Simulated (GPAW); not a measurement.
# 2H-TaSSe monolayer: dipole along the normal against field, fitted and tested on a withheld row

System: 2H-TaSSe monolayer, 1 Se, 1 Ta and 1 S in the cell. Cell as run: a = 3.409, b = 3.409, c = 19.234 Å, angles 90.0, 90.0, 120.0°, 3 atoms. From the study “Screening of a field by 2H-TaSSe monolayer”.

Method: GPAW, PAW setups; layer in a repeated cell with vacuum, relaxation of atoms and in-plane cell; induced dipole against applied field (GPAW 26.7.0). Settings shared by all rows: cutoff 400 eV. The relaxation of atoms and cell ran in a fully periodic cell without the dipole layer, so the atoms of this polar layer felt a small spurious field. The cell holds an odd number of electrons, so without spin polarisation it must come out metallic and without a moment, whatever its true state. The layer's cell and atoms come from the relaxation; spin-orbit coupling and temperature are left out.

The table, with one value held back:

```
field (V/Å)  dipole along the normal (e·Å)
       -0.2                        -0.0729
       -0.1                        -0.0434
      -0.05                              ?
          0                        -0.0138
       0.05                         0.0009
        0.1                         0.0157
        0.2                         0.0452
        0.3                         0.0748
```

Q: What dipole along the normal should the row at field = -0.05 V/Å hold? Fit a suitable law to the other rows.

**Law.** In a weak field the induced dipole is proportional to the field, so the points should lie on a straight line whose intercept is the permanent dipole. In symbols, p = c0 + c1 F, with dipole along the normal in e·Å.

**Fit.** Least squares on 7 rows: the means are 0.05 for F and 9.2857e-4 for the value; the sums about the means are Sxx = 0.175 and Sxy = 0.05169. So c1 = Sxy/Sxx = 0.295371 and c0 = 9.2857e-4 − c1 × 0.05 = -0.01384.

```
field (V/Å)  computed       fit  computed − fit
       -0.2   -0.0729  -0.07291         0.00001
       -0.1   -0.0434  -0.04338        -0.00002
          0   -0.0138  -0.01384         0.00004
       0.05    0.0009   0.00093        -0.00003
        0.1    0.0157   0.01570         0.00000
        0.2    0.0452   0.04523        -0.00003
        0.3    0.0748   0.07477         0.00003
```

The slope, 0.295 e Å²/V, is the response of the cell; times 14.40 eV Å it is a polarisability volume α of 4.25 Å³. Over the cell's area of 10.06 Å², 4πα/A = 5.31 Å, which in a slab model is d (1 − 1/ε).

**Prediction.** At field = -0.05 V/Å the law predicts -0.02861 e·Å. The computed value is -0.0286 e·Å, within one unit of its last digit of the prediction. The row lies between fitted rows, so this is an interpolation. The miss is of the size of the rounding of the printed values.

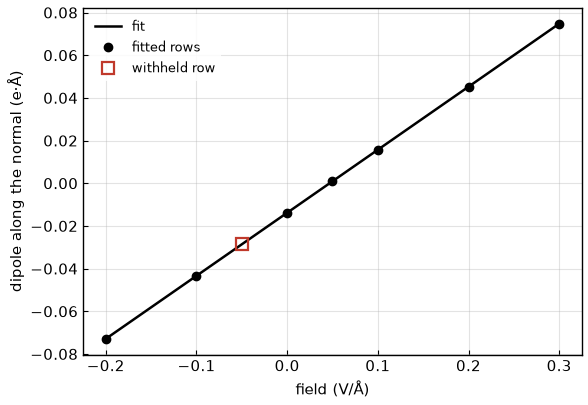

The rows, the fitted law and the withheld row.

Measured cost of this study's runs, whether or not they are used above (GPAW, whole script, PBE, TaSeS, 3 atoms, k-mesh 9×9, cutoff 400 eV): 8 runs, 13 to 37 s each, on 1 thread of Intel Xeon Platinum 8581C at 2.10GHz (Emerald Rapids), shared host.

[Logs are printed without paths, hosts, clocks, repeated set-up lines and the standing remarks that a program may print on its own settings, such as how far it seeks lower states.]

[Hosts, paths, dates, database ids (printed as entryN), source tags and the programs' standing remarks are cut or masked in the printed files.]
